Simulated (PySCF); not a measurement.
# Geometry relaxation of C₂H₉Al₂ClO₂ (part 2 of 2)

C₂H₉Al₂ClO₂; PBE0-D3(BJ)/def2-SVP geometry optimisation, gas phase (PySCF 2.14.0). It belongs to a series of runs on one base structure; here: H on Al replaced by Cl.

Geometry of the input (Å):
```
C  2.5195  -0.0782  -0.8886
O  1.1716  -0.0434  -0.3770
Al 0.1624  1.3070  0.3556
O  -1.1228  0.0638  0.3254
C  -2.5444  0.1577  0.6098
Al -0.1129  -1.3521  -0.2266
Cl -0.6481  -2.3372  -1.9136
H  2.5788  -0.7537  -1.7278
H  2.7592  0.9523  -1.2258
H  3.1997  -0.3552  -0.1049
H  -0.0971  2.3946  -0.6902
H  0.6329  1.5846  1.8200
H  -3.1317  -0.5072  -0.0307
H  -2.7425  -0.0923  1.6709
H  -2.8781  1.1781  0.4425
H  0.2346  -2.1211  1.0490
```

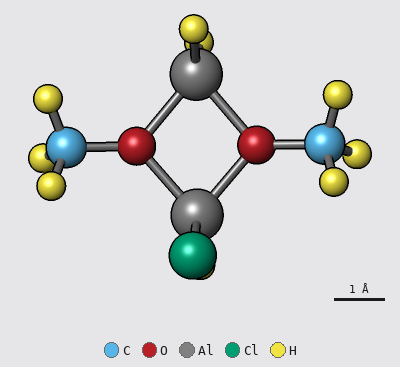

Figure 1. The geometry at step 15 of the log (ball-and-stick view, seen at a tilt).

## Trajectory as extended XYZ, continued
```
16
Properties=species:S:1:pos:R:3:forces:R:3 step=11 energy=-32007.53115
C     2.4837   -0.0674   -0.8336   -0.0203   0.0075  -0.0093
O     1.1785   -0.0299   -0.2932    0.0080  -0.0175   0.0079
Al    0.1516    1.4046    0.3274    0.0146   0.0287  -0.0282
O    -1.1086    0.0283    0.4274   -0.0154  -0.0251   0.0186
C    -2.5017    0.0925    0.6571   -0.0125  -0.0133  -0.0219
Al   -0.0695   -1.3788   -0.1513    0.0272   0.0261   0.0361
Cl   -0.6933   -2.0070   -2.0765   -0.0092  -0.0056  -0.0100
H     2.5280   -0.7997   -1.6539    0.0000   0.0004  -0.0057
H     2.7506    0.9189   -1.2423    0.0021  -0.0025   0.0016
H     3.2162   -0.3447   -0.0599    0.0032   0.0008   0.0042
H    -0.2005    2.4281   -0.8365   -0.0026   0.0100   0.0027
H     0.6208    1.8953    1.7639    0.0045  -0.0073   0.0023
H    -3.0247   -0.6125   -0.0070    0.0030   0.0001  -0.0015
H    -2.7333   -0.1555    1.7045    0.0020   0.0013   0.0008
H    -2.8734    1.1050    0.4382    0.0012   0.0015   0.0036
H     0.2529   -2.4888    0.9196   -0.0058  -0.0050  -0.0011
16
Properties=species:S:1:pos:R:3:forces:R:3 step=12 energy=-32007.53138
C     2.4787   -0.0551   -0.8458    0.0043  -0.0060  -0.0099
O     1.1824   -0.0276   -0.2850   -0.0116  -0.0185   0.0178
Al    0.1483    1.4012    0.3338    0.0014   0.0704  -0.0331
O    -1.1035    0.0189    0.4462   -0.0249  -0.0262   0.0180
C    -2.5004    0.0815    0.6542   -0.0014  -0.0070  -0.0205
Al   -0.0591   -1.3826   -0.1337    0.0424   0.0266   0.0374
Cl   -0.6844   -2.0098   -2.0585   -0.0118  -0.0152  -0.0114
H     2.5140   -0.7816   -1.6720   -0.0007   0.0033   0.0021
H     2.7352    0.9349   -1.2518    0.0002   0.0035   0.0002
H     3.2248   -0.3337   -0.0851   -0.0048   0.0004  -0.0044
H    -0.2220    2.4164   -0.8335    0.0050  -0.0004   0.0096
H     0.6181    1.9085    1.7646    0.0087  -0.0170  -0.0014
H    -3.0124   -0.6199   -0.0221    0.0005  -0.0001  -0.0004
H    -2.7475   -0.1718    1.6967   -0.0003  -0.0008   0.0011
H    -2.8684    1.0955    0.4353   -0.0002  -0.0019   0.0033
H     0.2737   -2.4864    0.9403   -0.0068  -0.0111  -0.0083
16
Properties=species:S:1:pos:R:3:forces:R:3 step=13 energy=-32007.53153
C     2.4700   -0.0358   -0.8645    0.0316  -0.0197  -0.0118
O     1.1876   -0.0223   -0.2729   -0.0283  -0.0122   0.0267
Al    0.1433    1.3997    0.3425   -0.0224   0.0949  -0.0303
O    -1.0960    0.0068    0.4736   -0.0251  -0.0100   0.0155
C    -2.4984    0.0630    0.6482    0.0110   0.0024  -0.0143
Al   -0.0417   -1.3866   -0.1044    0.0475   0.0149   0.0284
Cl   -0.6731   -2.0194   -2.0260   -0.0097  -0.0212  -0.0085
H     2.4905   -0.7543   -1.6985   -0.0011   0.0055   0.0098
H     2.7110    0.9594   -1.2671   -0.0024   0.0094  -0.0006
H     3.2360   -0.3158   -0.1240   -0.0124  -0.0003  -0.0121
H    -0.2515    2.4040   -0.8277    0.0120  -0.0131   0.0125
H     0.6173    1.9269    1.7649    0.0119  -0.0258  -0.0041
H    -2.9909   -0.6348   -0.0460   -0.0030  -0.0004   0.0005
H    -2.7686   -0.1988    1.6827   -0.0030  -0.0039   0.0009
H    -2.8638    1.0778    0.4290   -0.0019  -0.0053   0.0021
H     0.3057   -2.4815    0.9739   -0.0047  -0.0151  -0.0145
16
Properties=species:S:1:pos:R:3:forces:R:3 step=14 energy=-32007.53191
C     2.4652   -0.0253   -0.8742    0.0333  -0.0193  -0.0106
O     1.1897   -0.0169   -0.2673   -0.0259  -0.0027   0.0249
Al    0.1404    1.4033    0.3456   -0.0337   0.0720  -0.0196
O    -1.0931    0.0036    0.4855   -0.0118   0.0077   0.0137
C    -2.4980    0.0512    0.6430    0.0142   0.0080  -0.0081
Al   -0.0311   -1.3861   -0.0864    0.0318  -0.0013   0.0109
Cl   -0.6682   -2.0298   -2.0038   -0.0035  -0.0161  -0.0022
H     2.4775   -0.7410   -1.7108   -0.0010   0.0050   0.0099
H     2.6990    0.9718   -1.2761   -0.0029   0.0091  -0.0002
H     3.2404   -0.3056   -0.1436   -0.0116  -0.0008  -0.0114
H    -0.2634    2.4043   -0.8240    0.0110  -0.0160   0.0074
H     0.6198    1.9339    1.7648    0.0098  -0.0232  -0.0034
H    -2.9776   -0.6474   -0.0595   -0.0035  -0.0005   0.0005
H    -2.7790   -0.2154    1.6734   -0.0034  -0.0050   0.0000
H    -2.8667    1.0646    0.4228   -0.0020  -0.0052   0.0009
H     0.3226   -2.4765    0.9942   -0.0005  -0.0115  -0.0126
16
Properties=species:S:1:pos:R:3:forces:R:3 step=15 energy=-32007.53234
C     2.4602   -0.0132   -0.8825    0.0126  -0.0080  -0.0042
O     1.1908   -0.0085   -0.2615   -0.0059   0.0086   0.0101
Al    0.1348    1.4106    0.3471   -0.0294   0.0129  -0.0026
O    -1.0906    0.0016    0.4965    0.0078   0.0232   0.0084
C    -2.4975    0.0372    0.6379    0.0072   0.0069  -0.0007
Al   -0.0186   -1.3840   -0.0687    0.0024  -0.0172  -0.0083
Cl   -0.6621   -2.0435   -1.9802    0.0038  -0.0028   0.0052
H     2.4643   -0.7269   -1.7206   -0.0001   0.0022   0.0030
H     2.6875    0.9856   -1.2842   -0.0009   0.0038   0.0010
H     3.2431   -0.2942   -0.1610   -0.0030  -0.0010  -0.0039
H    -0.2758    2.4065   -0.8227    0.0037  -0.0097  -0.0032
H     0.6224    1.9404    1.7632    0.0033  -0.0108   0.0004
H    -2.9633   -0.6631   -0.0722   -0.0024  -0.0002  -0.0003
H    -2.7881   -0.2354    1.6641   -0.0019  -0.0040  -0.0008
H    -2.8724    1.0481    0.4174   -0.0015  -0.0020   0.0001
H     0.3428   -2.4726    1.0111    0.0043  -0.0021  -0.0041
16
Properties=species:S:1:pos:R:3:forces:R:3 step=16 energy=-32007.53224
C     2.4550    0.0000   -0.8905    0.0012  -0.0028   0.0006
O     1.1928   -0.0020   -0.2543    0.0034   0.0080   0.0007
Al    0.1273    1.4126    0.3502   -0.0166  -0.0049   0.0021
O    -1.0867   -0.0051    0.5114    0.0068   0.0219   0.0001
C    -2.4954    0.0249    0.6357    0.0004   0.0004   0.0034
Al   -0.0063   -1.3850   -0.0544   -0.0033  -0.0148  -0.0071
Cl   -0.6523   -2.0513   -1.9633    0.0036   0.0020   0.0051
H     2.4510   -0.7097   -1.7319    0.0002   0.0011  -0.0006
H     2.6746    1.0016   -1.2897    0.0004   0.0013   0.0015
H     3.2469   -0.2824   -0.1797    0.0005  -0.0007  -0.0001
H    -0.2954    2.3979   -0.8237    0.0009  -0.0047  -0.0057
H     0.6191    1.9508    1.7613    0.0004  -0.0048   0.0019
H    -2.9504   -0.6727   -0.0841   -0.0009   0.0000  -0.0007
H    -2.7974   -0.2551    1.6566   -0.0005  -0.0026  -0.0009
H    -2.8714    1.0357    0.4170   -0.0006  -0.0004   0.0004
H     0.3661   -2.4717    1.0233    0.0042   0.0010  -0.0008
16
Properties=species:S:1:pos:R:3:forces:R:3 step=17 energy=-32007.53209
C     2.4526    0.0090   -0.8940   -0.0050   0.0019   0.0035
O     1.1941    0.0031   -0.2502    0.0039   0.0032  -0.0034
Al    0.1212    1.4139    0.3513   -0.0032  -0.0090   0.0022
O    -1.0849   -0.0091    0.5192    0.0040   0.0101  -0.0064
C    -2.4946    0.0162    0.6345   -0.0019  -0.0034   0.0051
Al    0.0016   -1.3852   -0.0470   -0.0043  -0.0071  -0.0033
Cl   -0.6442   -2.0551   -1.9547    0.0015   0.0036   0.0030
H     2.4445   -0.6979   -1.7377    0.0000   0.0007  -0.0022
H     2.6686    1.0123   -1.2908    0.0010  -0.0005   0.0018
H     3.2490   -0.2749   -0.1888    0.0019  -0.0005   0.0017
H    -0.3085    2.3914   -0.8263   -0.0004  -0.0004  -0.0046
H     0.6142    1.9572    1.7599   -0.0018   0.0003   0.0018
H    -2.9431   -0.6794   -0.0914    0.0008   0.0002  -0.0011
H    -2.8022   -0.2696    1.6521    0.0005  -0.0013  -0.0008
H    -2.8723    1.0269    0.4181    0.0004   0.0002   0.0010
H     0.3817   -2.4704    1.0294    0.0027   0.0021   0.0016
16
Properties=species:S:1:pos:R:3:forces:R:3 step=18 energy=-32007.53222
C     2.4543    0.0050   -0.8913   -0.0048   0.0018   0.0029
O     1.1933    0.0015   -0.2525    0.0036   0.0033  -0.0023
Al    0.1232    1.4138    0.3502   -0.0048  -0.0086   0.0014
O    -1.0862   -0.0067    0.5142    0.0050   0.0097  -0.0041
C    -2.4954    0.0199    0.6351   -0.0013  -0.0024   0.0039
Al   -0.0020   -1.3847   -0.0514   -0.0046  -0.0074  -0.0041
Cl   -0.6470   -2.0537   -1.9597    0.0017   0.0035   0.0033
H     2.4489   -0.7033   -1.7338   -0.0001   0.0007  -0.0021
H     2.6727    1.0074   -1.2891    0.0009  -0.0004   0.0017
H     3.2477   -0.2783   -0.1826    0.0018  -0.0005   0.0016
H    -0.3023    2.3947   -0.8262   -0.0004  -0.0006  -0.0046
H     0.6154    1.9535    1.7605   -0.0015   0.0000   0.0017
H    -2.9473   -0.6768   -0.0876    0.0008   0.0001  -0.0013
H    -2.7993   -0.2635    1.6545    0.0004  -0.0014  -0.0006
H    -2.8732    1.0305    0.4181    0.0003   0.0002   0.0009
H     0.3748   -2.4707    1.0254    0.0028   0.0020   0.0015
16
Properties=species:S:1:pos:R:3:forces:R:3 step=19 energy=-32007.53223
C     2.4548    0.0080   -0.8901   -0.0048   0.0027   0.0035
O     1.1933    0.0035   -0.2521    0.0016  -0.0006  -0.0021
Al    0.1203    1.4141    0.3495    0.0028  -0.0039  -0.0011
O    -1.0865   -0.0076    0.5138    0.0019  -0.0014  -0.0049
C    -2.4957    0.0169    0.6348   -0.0014  -0.0036   0.0031
Al   -0.0001   -1.3846   -0.0517   -0.0021  -0.0004   0.0000
Cl   -0.6434   -2.0538   -1.9602   -0.0004   0.0021   0.0007
H     2.4500   -0.6995   -1.7334    0.0001   0.0009  -0.0020
H     2.6733    1.0109   -1.2865    0.0011  -0.0004   0.0015
H     3.2477   -0.2761   -0.1811    0.0014  -0.0004   0.0012
H    -0.3057    2.3926   -0.8287   -0.0002   0.0013  -0.0017
H     0.6112    1.9544    1.7601   -0.0021   0.0025   0.0006
H    -2.9467   -0.6792   -0.0889    0.0007   0.0004  -0.0012
H    -2.7991   -0.2686    1.6538    0.0003  -0.0009  -0.0005
H    -2.8748    1.0274    0.4194    0.0001   0.0002   0.0012
H     0.3788   -2.4698    1.0251    0.0012   0.0015   0.0016
```

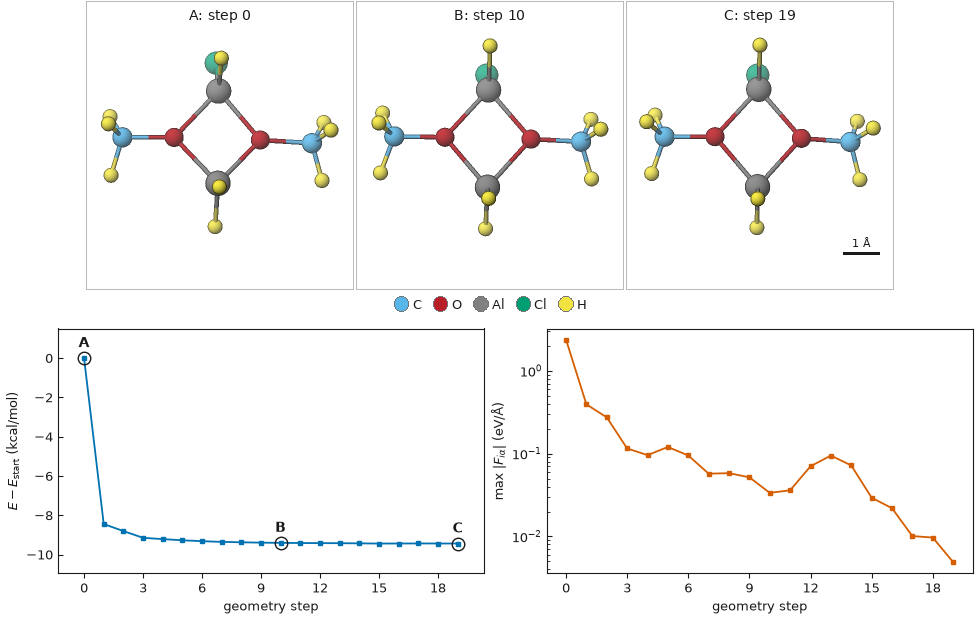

Figure 2. Frames of the relaxation (ball-and-stick view, seen at a tilt) above the curves, on which the letters mark them (steps are counted from 0).

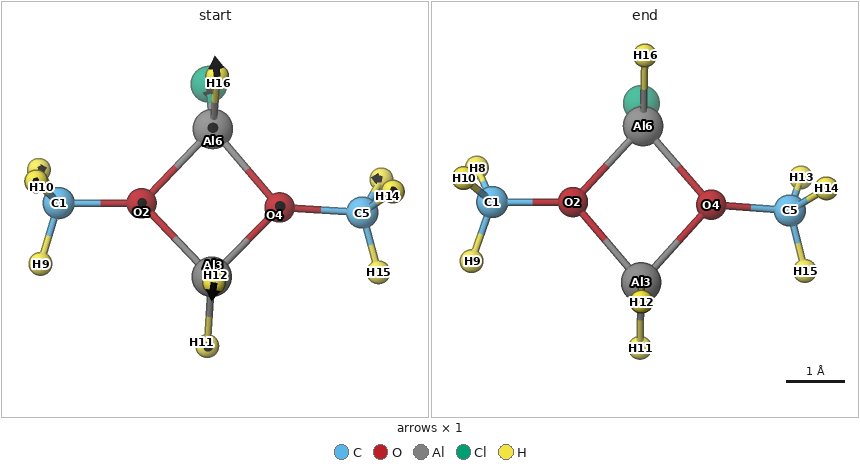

Figure 3. Before (left) and after (right) the relaxation, at one scale (ball-and-stick view, seen at a tilt). The black arrows give the displacements, at true length. The energy falls by 9.43 kcal/mol in 19 geometry steps. The largest force component goes from 2.4 to 0.0049 eV/Å. H16 moves most after the best rigid fit: 0.37 Å. Largest moves by element: H 0.37 Å, Cl 0.34 Å, O 0.18 Å, Al 0.18 Å, C 0.07 Å. Among the contacts that change: Al6–Cl7 2.026 → 2.122 Å, Al3–O4 1.788 → 1.872 Å, Al3–H11 1.531 → 1.590 Å, Al6–H16 1.529 → 1.575 Å. Among the angles that change: O4–Al6–H16 105.3° → 116.5°, O2–Al6–H16 105.5° → 116.0°, O4–Al6–Cl7 118.9° → 109.4°. (Atoms are counted from 1 in the order of the input.)

## Key numbers

- outcome: converged
- total energy: −1176.255124 hartree
- dipole moment: 1.07 D
- point group: C1
- hardware: 1 CPU thread, shared host
- wall time: 6.6 min
- peak memory: 0.63 GiB

Hardware used: one thread of Arm Neoverse N1. The machine was shared with other jobs.
